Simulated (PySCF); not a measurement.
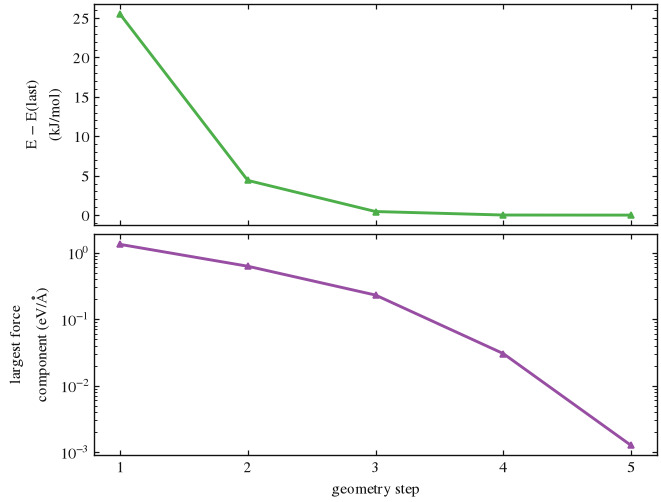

History of a geometry optimisation. The run: NoCl2 molecule, by RKS-based B3LYP, No Stuttgart RSC 1997 with ECP60, Cl def2-SVP; non-relativistic Hamiltonian with scalar-relativistic core potentials; density fitting in PySCF. The start has point group D∞h, which is kept. A held symmetry can leave a saddle point.

The optimisation met its thresholds at geometry 5, counting the start as the first. The energy fell by about 25 kJ/mol from the first step to the last. The largest force component goes from about 1.3 eV/Å at the start to 1.3 × 10⁻³ eV/Å at the end.

Run time: the PySCF run behind this (3 atoms in its input) took 48 s of wall time on 4 threads (processor not recorded).
